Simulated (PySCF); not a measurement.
# BLYP/def2-TZVPP run of KF (SMILES [F][K])

Aim: the vertical ionisation energy of KF at BLYP/def2-TZVPP, from 2 runs. The job is set up through a Python script.

The calculation is run with PySCF 2.14.0.

4 further runs of the same task are left out: 4 set aside as unsound or not needed.

**1. The molecule**

KF has 2 atoms, charge 0, and is taken as a singlet. As SMILES, `[F][K]`. The coordinates come from a PBE0-D4/def2-TZVP relaxation.

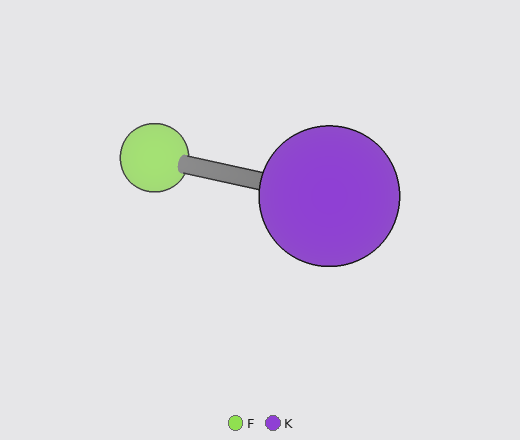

Viewed from a chosen angle; fluorine green, potassium purple.

**2. A single-point energy at BLYP/def2-TZVPP**

Input file geometry.xyz:

```xyz
2

F      0.946100    -0.362400     0.470400
K     -0.916600     0.302200    -0.466300
```

Input file input.py:

```python
from pyscf import gto, dft

system = gto.M(
    atom='geometry.xyz',
    max_memory=1860,
    basis='def2-tzvpp',
    verbose=3,
)

mf = dft.RKS(system, xc='blyp')
mf.conv_tol = 1e-10
mf.grids.level = 5
mf.kernel()
if not mf.converged:
    mf = mf.newton().run(mf.mo_coeff, mf.mo_occ)

energy = mf.e_tot
print('E(%s) = %.9f' % ('BLYP', energy))
```

Launch:

```console
$ OMP_NUM_THREADS=1 python input.py
```

Standard output:

```text
converged SCF energy = -699.85246688076
E(BLYP) = -699.852466881
```

Wall time 3.9 s (1 thread of Arm Neoverse V2, shared host); peak memory 0.3 GiB.

**3. The doublet cation, same level**

Input file calc.py:

```python
from pyscf import gto, dft

system = gto.M(
    atom=[
    ('F', (0.946100, -0.362400, 0.470400)),
    ('K', (-0.916600, 0.302200, -0.466300)),
],
    basis='def2-tzvpp',
    max_memory=1860,
    charge=1,
    verbose=3,
    spin=1,
)

mf = dft.UKS(system, xc='blyp')
mf.conv_tol = 1e-10
mf.grids.level = 5
mf.kernel()
if not mf.converged:
    mf = mf.newton().run(mf.mo_coeff, mf.mo_occ)

etot = mf.e_tot
print('Final energy', etot)
```

Launch:

```console
$ OMP_NUM_THREADS=1 python calc.py
```

Standard output:

```text
WARN: HOMO -0.452332178102307 >= LUMO -0.452332178102313

converged SCF energy = -699.489924830596  <S^2> = 0.75135783  2S+1 = 2.0013574
Final energy -699.4899248305961
```

It took 7.5 s on 1 thread of Arm Neoverse V2, shared host; peak memory 0.31 GiB.

**4. What came out**

At BLYP/def2-TZVPP:

```
                                          quantity          value
                          singlet KF: total energy  -699.85247 Eh
                         singlet KF: dipole moment         8.17 D
                           singlet KF: HOMO energy       -4.53 eV
                           singlet KF: LUMO energy       -1.63 eV
                         singlet KF: HOMO–LUMO gap        2.89 eV
                      doublet cation: total energy  -699.48992 Eh
doublet cation: HOMO energy (highest over α and β)      -16.49 eV
 doublet cation: LUMO energy (lowest over α and β)      -15.56 eV
                              doublet cation: ⟨S²⟩          0.751
vertical ionisation energy (to the doublet cation)       9.865 eV
```

**Reading.** The vertical ionisation energy comes to 9.87 eV (952 kJ/mol). The negative HOMO energy of the first species, 4.53 eV, lies 5.34 eV below that difference.
